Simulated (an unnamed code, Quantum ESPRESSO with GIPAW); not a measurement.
## 19F and 33S NMR of SF6, calculated

The task is to compute the NMR parameters of SF6 site by site.

Method: DFT, PBEsol, plane-wave PAW (pslibrary 1.0.0 recipes), scalar-relativistic, GIPAW; a patched development version of the program, in Quantum ESPRESSO with GIPAW 8.0dev (patched build).

### Step 1. Set-up

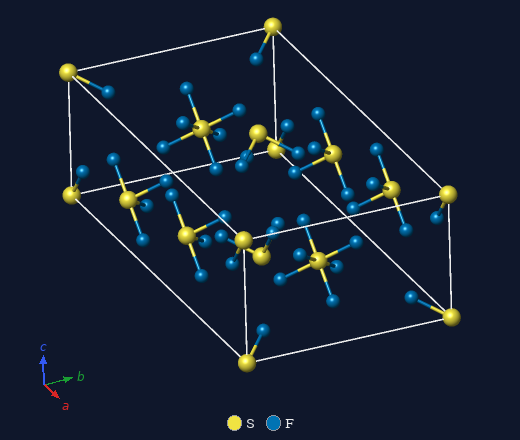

The cell as given, slightly off an axis (sulfur yellow, fluorine blue). This picture shows the conventional cell, with its axes. Some periodic images of atoms are drawn too.

The cell is an entry of the Crystallography Open Database; it need not be the form that is stable at ambient conditions.

This structure had its atoms relaxed beforehand (DFT, PBEsol, plane-wave PAW (pslibrary 1.0.0 recipes), Quantum ESPRESSO with GIPAW), starting from the database entry, since shieldings follow bond lengths closely.

### Step 2. The SCF step

First the ground state. The response equations take the occupied wavefunctions as exact, so conv_thr is set much tighter than for an energy. No empty states are asked for: the response is solved without them. The mesh has a spacing of 0.45 Å⁻¹ at most. The PAW files were made with ld1.x from the pslibrary 1.0.0 recipes, with GIPAW reconstruction switched on (the recipe of F slightly mended, as the packaged one fails to give a sound file).

Input file scf.in:

```
&control
  calculation = 'scf'
  prefix = 'x'
  outdir = './tmp/'
  pseudo_dir = './'
/
&system
  ibrav = 0
  nat = 21
  ntyp = 2
  ecutwfc = 55
  ecutrho = 330
  nbnd = 72
/
&electrons
  conv_thr = 1.0d-10
  mixing_beta = 0.7
  electron_maxstep = 100
/
ATOMIC_SPECIES
  S 32.060 S.pbesol-n-kjpaw_psl.1.0.0-gipaw.UPF
  F 18.998 F.pbesol-n-kjpaw_psl.1.0.0-gipaw.UPF
CELL_PARAMETERS angstrom
  6.90140000 -4.06960000 0.00000000
  6.90140000 4.06960000 0.00000000
  -0.46230525 0.00000000 4.72684612
ATOMIC_POSITIONS crystal
  S 0.00000000 0.00000000 0.00000000
  S 0.33164611 0.33164611 0.41568448
  S 0.66835389 0.66835389 0.58431552
  F 0.47132123 0.74731902 0.40412142
  F 0.25268098 0.52867877 0.59587858
  F 0.52867877 0.25268098 0.59587858
  F 0.74731902 0.47132123 0.40412142
  F 0.20313665 0.92726719 0.87586773
  F 0.07273281 0.79686335 0.12413227
  F 0.79686335 0.07273281 0.12413227
  F 0.92726719 0.20313665 0.87586773
  F 0.41160613 0.41160613 0.19671095
  F 0.58839387 0.58839387 0.80328905
  F 0.93022854 0.93022854 0.71381869
  F 0.06977146 0.06977146 0.28618131
  F 0.25169947 0.25169947 0.63456529
  F 0.74830053 0.74830053 0.36543471
  F 0.58942744 0.86534636 0.76471591
  F 0.13465364 0.41057256 0.23528409
  F 0.41057256 0.13465364 0.23528409
  F 0.86534636 0.58942744 0.76471591
K_POINTS automatic
  2 2 3 0 0 0
```

Command:

```console
$ mpirun -np 4 pw.x -nk 4 -in scf.in > scf.out
```

The log of the run:

```text
using ibrav=0 with symmetry is DISCOURAGED, use correct ibrav instead

     bravais-lattice index     =            0
     lattice parameter (alat)  =      15.1403  a.u.
     unit-cell volume          =    1791.7895 (a.u.)^3
     number of atoms/cell      =           21
     number of atomic types    =            2
     number of electrons       =       144.00
     number of Kohn-Sham states=           72
     kinetic-energy cutoff     =      55.0000  Ry
     charge density cutoff     =     330.0000  Ry
     scf convergence threshold =      1.0E-10
     mixing beta               =       0.7000
     number of iterations used =            8  plain     mixing
     Exchange-correlation= SLA-PW-PSX-PSC
                           (   1   4  10   8   0   0   0)
[...]
S                 6.00    32.06000     S ( 1.00)
     F                 7.00    18.99800     F ( 1.00)

      4 Sym. Ops., with inversion, found
[...]
number of k points=     6
[...]
Dense  grid:   181363 G-vectors     FFT dimensions: (  90,  90,  54)

     Smooth grid:    98659 G-vectors     FFT dimensions: (  72,  72,  45)

     Check: negative core charge=   -0.000003

     Initial potential from superposition of free atoms

     starting charge     143.9999, renormalised to     144.0000
     Starting wfcs are   84 randomized atomic wfcs

     Self-consistent Calculation

     iteration #  1     ecut=    55.00 Ry     beta= 0.70
     Davidson diagonalization with overlap
     ethr =  1.00E-02,  avg # of iterations =  2.0

     total energy              =   -1251.04213228 Ry
     estimated scf accuracy    <       3.30268394 Ry

     iteration #  2     ecut=    55.00 Ry     beta= 0.70
     Davidson diagonalization with overlap
     ethr =  2.29E-03,  avg # of iterations =  3.0

     total energy              =   -1252.19748308 Ry
     estimated scf accuracy    <       3.34743465 Ry

     iteration #  3     ecut=    55.00 Ry     beta= 0.70
     Davidson diagonalization with overlap
     ethr =  2.29E-03,  avg # of iterations =  3.0

     total energy              =   -1252.64774539 Ry
     estimated scf accuracy    <       0.10338978 Ry

[...]
total energy              =   -1252.74165699 Ry
[...]
iteration # 14     ecut=    55.00 Ry     beta= 0.70
     Davidson diagonalization with overlap
     ethr =  7.28E-12,  avg # of iterations =  2.0

     total energy              =   -1252.74165698 Ry
     estimated scf accuracy    <       0.00000002 Ry

     iteration # 15     ecut=    55.00 Ry     beta= 0.70
     Davidson diagonalization with overlap
     ethr =  7.28E-12,  avg # of iterations =  4.0

     End of self-consistent calculation
     [one-electron energies left out]

!    total energy              =   -1252.74165699 Ry
     total all-electron energy =     -5976.862369 Ry
     estimated scf accuracy    <          4.1E-11 Ry

     The total energy is the sum of the following terms:
     one-electron contribution =    -594.75880681 Ry
     hartree contribution      =     373.79627802 Ry
     xc contribution           =    -185.63442605 Ry
     ewald contribution        =    -518.85725020 Ry
     one-center paw contrib.   =    -327.28745194 Ry

     convergence has been achieved in  15 iterations
[...]
JOB DONE.
```

The job ended after 99 s (4 MPI ranks of Arm Neoverse V1, shared host; peak memory 1.5 GiB).

It converged in 15 cycles to an estimated accuracy of 4e-11 Ry, on 6 irreducible k-points.

### Step 3. GIPAW: job nmr

A uniform field breaks periodicity, so gipaw.x applies it as a wave of small q and takes the limit. It solves for the first-order states, builds the induced current and gets the field at each nucleus by Biot–Savart; the PAW spheres add what the smooth waves miss near the nuclei. pawproj makes the reconstruction use the PAW data sets' own projectors.

Input file nmr.in:

```
&inputgipaw
  job = 'nmr'
  prefix = 'x'
  tmp_dir = './tmp/'
  restart_mode = 'from_scratch'
  verbosity = 'low'
  q_gipaw = 0.01
  spline_ps = .true.
  conv_threshold = 1.0d-11
  use_nmr_macroscopic_shape = .false.
  pawproj(1) = .true.
  pawproj(2) = .true.
/
```

Command:

```console
$ mpirun -np 4 gipaw.x -in nmr.in > nmr.out
```

The log of the run:

```text
[banner, memory and clock lines left out]
[a note of our patched build left out]

     Parallelizing q-star over 1 images

     IMPORTANT: XC functional enforced from input :
     Exchange-correlation= PBESOL
                           (   1   4  10   8   0   0   0)
     Any further DFT definition will be discarded
     Please, verify this is what you really want

     Check: negative core charge=   -0.000003
[...]
alpha_pv=     50.6975 eV

     spline_ps is .false., expect some extrapolation errors

     q-space interpolation up to    66.00 Rydberg

     GIPAW job: nmr
     NMR macroscopic correction: no
[...]
Computing the magnetic susceptibility     isolve=0    ethr=  0.1000E-10
     Starting from scratch
     k-point #    1 of     6      pool #  1    cpu time:       1.5
[...]
End of magnetic susceptibility calculation

     f-sum rule (1st term):
          -121.2353          0.0000          0.0002
            -0.0000       -121.2348         -0.0000
             0.0002          0.0000       -121.2373

     f-sum rule (2nd term):
            -6.9337          0.0000          0.0001
             0.0000         -6.9344          0.0000
             0.0000          0.0000         -6.9339

     f-sum rule (should be  -128.1229):
          -128.1690          0.0000          0.0002
            -0.0000       -128.1691         -0.0000
             0.0002          0.0000       -128.1712

[... susceptibilities left out ...]
     Contributions to the NMR chemical shifts: -------------------------------

     Macroscopic shape contribution in ppm:                    0.00
             0.0000          0.0000          0.0000
             0.0000          0.0000          0.0000
             0.0000          0.0000          0.0000

     Core contribution in ppm:

     Atom  1  S   pos: (  0.000000  0.000000  0.000000)  core sigma:         978.84
     Atom  2  S   pos: (  0.547368  0.000000  0.245244)  core sigma:         978.84
     Atom  3  S   pos: (  1.117712  0.000000  0.344732)  core sigma:         978.84
     Atom  4  F   pos: (  1.026407  0.140191  0.238422)  core sigma:         305.83
     Atom  5  F   pos: (  0.638673  0.140191  0.351554)  core sigma:         305.83
     Atom  6  F   pos: (  0.638673 -0.140191  0.351554)  core sigma:         305.83
     Atom  7  F   pos: (  1.026407 -0.140191  0.238422)  core sigma:         305.83
     Atom  8  F   pos: (  0.923180  0.367817  0.516741)  core sigma:         305.83
     Atom  9  F   pos: (  0.741899  0.367817  0.073235)  core sigma:         305.83
     Atom 10  F   pos: (  0.741899 -0.367817  0.073235)  core sigma:         305.83
     Atom 11  F   pos: (  0.923180 -0.367817  0.516741)  core sigma:         305.83
     Atom 12  F   pos: (  0.697757  0.000000  0.116055)  core sigma:         305.83
     Atom 13  F   pos: (  0.967323 -0.000000  0.473921)  core sigma:         305.83
[...]
Atom 20  F   pos: (  0.456076 -0.140151  0.138812)  core sigma:         305.83
     Atom 21  F   pos: (  1.209003 -0.140151  0.451164)  core sigma:         305.83

     Bare contribution in ppm:

     Atom  1  S   pos: (  0.000000  0.000000  0.000000)  bare sigma:         -51.87
[...]
Atom  2  S   pos: (  0.547368  0.000000  0.245244)  bare sigma:         -51.90
[...]
Atom  3  S   pos: (  1.117712  0.000000  0.344732)  bare sigma:         -51.90
[...]
Atom  4  F   pos: (  1.026407  0.140191  0.238422)  bare sigma:          41.76
[...]
Atom  5  F   pos: (  0.638673  0.140191  0.351554)  bare sigma:          41.76
[...]
Atom  6  F   pos: (  0.638673 -0.140191  0.351554)  bare sigma:          41.76
[...]
Atom  7  F   pos: (  1.026407 -0.140191  0.238422)  bare sigma:          41.76
[...]
Atom  8  F   pos: (  0.923180  0.367817  0.516741)  bare sigma:          41.96
[...]
Atom  9  F   pos: (  0.741899  0.367817  0.073235)  bare sigma:          41.96
[...]
Atom 10  F   pos: (  0.741899 -0.367817  0.073235)  bare sigma:          41.96
[...]
Atom 11  F   pos: (  0.923180 -0.367817  0.516741)  bare sigma:          41.96
[...]
Atom 12  F   pos: (  0.697757  0.000000  0.116055)  bare sigma:          41.66
[...]
Atom 13  F   pos: (  0.967323 -0.000000  0.473921)  bare sigma:          41.66
[...]
Atom 20  F   pos: (  0.456076 -0.140151  0.138812)  bare sigma:          41.69
[...]
Atom 21  F   pos: (  1.209003 -0.140151  0.451164)  bare sigma:          41.69
[...]
Diamagnetic contribution in ppm:

     Atom  1  S   pos: (  0.000000  0.000000  0.000000)  dia sigma:          -4.44
[...]
Atom  2  S   pos: (  0.547368  0.000000  0.245244)  dia sigma:          -4.44
[...]
Atom  3  S   pos: (  1.117712  0.000000  0.344732)  dia sigma:          -4.44
[...]
Atom  4  F   pos: (  1.026407  0.140191  0.238422)  dia sigma:          42.59
[...]
Atom  5  F   pos: (  0.638673  0.140191  0.351554)  dia sigma:          42.59
[...]
Atom 12  F   pos: (  0.697757  0.000000  0.116055)  para_oo sigma:          -4.02
[...]
Atom 13  F   pos: (  0.967323 -0.000000  0.473921)  para_oo sigma:          -4.02
[...]
Atom 20  F   pos: (  0.456076 -0.140151  0.138812)  para_oo sigma:          -4.02
[...]
Atom 21  F   pos: (  1.209003 -0.140151  0.451164)  para_oo sigma:          -4.02
[...]
Paramagnetic US L_R Q_R contribution in ppm:

     Atom  1  S   pos: (  0.000000  0.000000  0.000000)  para_lq sigma:          27.92
[...]
Atom  2  S   pos: (  0.547368  0.000000  0.245244)  para_lq sigma:          27.86
[...]
Atom  3  S   pos: (  1.117712  0.000000  0.344732)  para_lq sigma:          27.86
[...]
Atom  4  F   pos: (  1.026407  0.140191  0.238422)  para_lq sigma:        -347.99
[...]
Atom  5  F   pos: (  0.638673  0.140191  0.351554)  para_lq sigma:        -347.99
[...]
Atom  6  F   pos: (  0.638673 -0.140191  0.351554)  para_lq sigma:        -347.99
[...]
Atom  7  F   pos: (  1.026407 -0.140191  0.238422)  para_lq sigma:        -347.99
[...]
Atom  8  F   pos: (  0.923180  0.367817  0.516741)  para_lq sigma:        -347.78
[...]
Atom  9  F   pos: (  0.741899  0.367817  0.073235)  para_lq sigma:        -347.78
[...]
Atom 10  F   pos: (  0.741899 -0.367817  0.073235)  para_lq sigma:        -347.78
[...]
Atom 11  F   pos: (  0.923180 -0.367817  0.516741)  para_lq sigma:        -347.78
[...]
Atom 12  F   pos: (  0.697757  0.000000  0.116055)  para_lq sigma:        -348.00
[...]
Atom 13  F   pos: (  0.967323 -0.000000  0.473921)  para_lq sigma:        -348.00
[...]
Atom 20  F   pos: (  0.456076 -0.140151  0.138812)  para_lq sigma:        -347.96
[...]
Atom 21  F   pos: (  1.209003 -0.140151  0.451164)  para_lq sigma:        -347.96
[...]
Total NMR chemical shifts in ppm: ---------------------------------------
     (adopting the Simpson convention for anisotropy and asymmetry)-----------

     Atom  1  S   pos: (  0.000000  0.000000  0.000000)  Total sigma:         208.62
           208.4530         -0.0000         -0.0001
            -0.0000        208.7277          0.0000
            -0.1807         -0.0000        208.6805

     S       1    anisotropy:     -0.30    eta:    0.0788
[...]
Atom  2  S   pos: (  0.547368  0.000000  0.245244)  Total sigma:         207.95
           208.0101          0.0000         -0.1706
             0.0000        208.0833         -0.0000
            -0.0879         -0.0000        207.7418

     S       2    anisotropy:     -0.38    eta:    0.0825
[...]
Atom  3  S   pos: (  1.117712  0.000000  0.344732)  Total sigma:         207.95
[... its tensor is left out ...]
     Atom  4  F   pos: (  1.026407  0.140191  0.238422)  Total sigma:          19.77
           -33.6791       -143.7885        108.7227
          -143.8472         93.6006       -167.5902
           109.0224       -167.6362         -0.6012

     F       4    anisotropy:    441.56    eta:    0.0014
[...]
Atom  5  F   pos: (  0.638673  0.140191  0.351554)  Total sigma:          19.77
[... its tensor is left out ...]
     Atom  6  F   pos: (  0.638673 -0.140191  0.351554)  Total sigma:          19.77
[... its tensor is left out ...]
     Atom  7  F   pos: (  1.026407 -0.140191  0.238422)  Total sigma:          19.77
[... its tensor is left out ...]
     Atom  8  F   pos: (  0.923180  0.367817  0.516741)  Total sigma:          20.81
            33.9113       -188.4939        -98.5740
          -188.7168         94.5856        116.1642
           -98.6827        115.6826        -66.0697

     F       8    anisotropy:    442.67    eta:    0.0007
[...]
Atom  9  F   pos: (  0.741899  0.367817  0.073235)  Total sigma:          20.81
[... its tensor is left out ...]
     Atom 10  F   pos: (  0.741899 -0.367817  0.073235)  Total sigma:          20.81
[... its tensor is left out ...]
     Atom 11  F   pos: (  0.923180 -0.367817  0.516741)  Total sigma:          20.81
[... its tensor is left out ...]
     Atom 12  F   pos: (  0.697757  0.000000  0.116055)  Total sigma:          19.18
           125.7064          0.0000       -217.0060
             0.0000       -128.1094         -0.0000
          -216.9671          0.0000         59.9309

     F      12    anisotropy:    439.66    eta:    0.0050
[...]
Atom 13  F   pos: (  0.967323 -0.000000  0.473921)  Total sigma:          19.18
[... its tensor is left out ...]
     Atom 14  F   pos: (  1.561392 -0.000000  0.421136)  Total sigma:          20.18
            -5.2203         -0.0000        195.9669
            -0.0000       -126.6309          0.0000
           195.2744         -0.0000        192.4024

     F      14    anisotropy:    438.85    eta:    0.0036
[...]
Atom 15  F   pos: (  0.103688  0.000000  0.168840)  Total sigma:          20.18
[... its tensor is left out ...]
     Atom 16  F   pos: (  0.397007 -0.000000  0.374378)  Total sigma:          19.53
           126.0742          0.0000       -217.4077
             0.0000       -127.6424          0.0000
          -217.6792          0.0000         60.1643

     F      16    anisotropy:    440.42    eta:    0.0025
[...]
Atom 17  F   pos: (  1.268072  0.000000  0.215598)  Total sigma:          19.53
[... its tensor is left out ...]
     Atom 18  F   pos: (  1.209003  0.140151  0.451164)  Total sigma:          19.38
           -34.3411        143.9725        108.8838
           143.9294         93.3401        167.3802
           108.8669        166.9314         -0.8728

     F      18    anisotropy:    441.25    eta:    0.0019
[...]
Atom 19  F   pos: (  0.456076  0.140151  0.138812)  Total sigma:          19.38
[... its tensor is left out ...]
     Atom 20  F   pos: (  0.456076 -0.140151  0.138812)  Total sigma:          19.38
[... its tensor is left out ...]
     Atom 21  F   pos: (  1.209003 -0.140151  0.451164)  Total sigma:          19.38
[... its tensor is left out ...]
```

Wall time 16 min (4 MPI ranks); peak memory 0.94 GiB.

The f-sum rule is met to 0.048 of 128.1 (0.04 %). Converged shieldings require that this miss be small, but a small miss does not prove them.

From the symmetric part of each tensor, with principal values σ11 ≤ σ22 ≤ σ33: σ_iso is their mean, the span is σ33 − σ11 and the skew 3(σ_iso − σ22)/span. (gipaw.x prints an anisotropy in another convention.)

| site | atom no. | atoms in cell | σ_iso (ppm) | span (ppm) | skew |
| --- | --- | --- | --- | --- | --- |
| S(1) | 1 | 1 | 208.6 | 0.3 | -0.89 |
| S(2) | 2 | 2 | 207.9 | 0.4 | -0.89 |
| F(1) | 4 | 4 | 19.8 | 441.8 | 1.00 |
| F(2) | 8 | 4 | 20.8 | 442.8 | 1.00 |
| F(3) | 12 | 2 | 19.2 | 440.4 | 0.99 |
| F(4) | 14 | 2 | 20.2 | 439.4 | 1.00 |
| F(5) | 16 | 2 | 19.5 | 440.8 | 1.00 |
| F(6) | 18 | 4 | 19.4 | 441.5 | 1.00 |

The macroscopic shape term is switched off. For a spherical sample the valence susceptibility of this run would add about 6 ppm to every site, a rough estimate, since the susceptibility converges slowly and lacks part of the PAW terms. Differences within the crystal don't depend on it, but shieldings of different compounds can't be compared to better than a few ppm without it.

In this run the largest span is that of F(2) (site symmetry 1), with principal values -126.9, -126.6 and 315.9 ppm. On F(1) the most shielded direction lies along its short bond to S: a field along the bond can't mix the bonding orbital with those across it, so the paramagnetic term is smallest there. On F(2) the most shielded direction lies along its short bond to S: a field along the bond can't mix the bonding orbital with those across it, so the paramagnetic term is smallest there.

How the isotropic values are made up (ppm). The core part is that of the free atom's core; bare is the current of the smooth valence states; the last two are what the PAW spheres add to the diamagnetic and the paramagnetic current:

| site | core | bare | reconstruction, dia | reconstruction, para |
| --- | --- | --- | --- | --- |
| S(1) | 978.8 | -51.9 | -4.4 | -713.9 |
| S(2) | 978.8 | -51.9 | -4.4 | -714.6 |
| F(1) | 305.8 | 41.8 | 42.6 | -370.4 |
| F(2) | 305.8 | 42.0 | 42.6 | -369.6 |
| F(3) | 305.8 | 41.7 | 42.6 | -370.9 |
| F(4) | 305.8 | 41.8 | 42.6 | -370.1 |
| F(5) | 305.8 | 41.7 | 42.6 | -370.6 |
| F(6) | 305.8 | 41.7 | 42.6 | -370.7 |

(Part 1 of 2 ends here.)

[Banner, clock, file and message-heading lines were taken out of the pw.x and gipaw.x logs.]

[Logs are printed without paths, hosts, clocks, repeated set-up lines and the standing remarks that a program may print on its own settings, such as how far it seeks lower states.]

[Hosts, paths, dates, database ids (printed as entryN), source tags and the programs' standing remarks are cut or masked in the printed files.]

[Where no reference line passes its bar on scatter, no shift is given, so a measured shift of this compound may stand uncompared.]
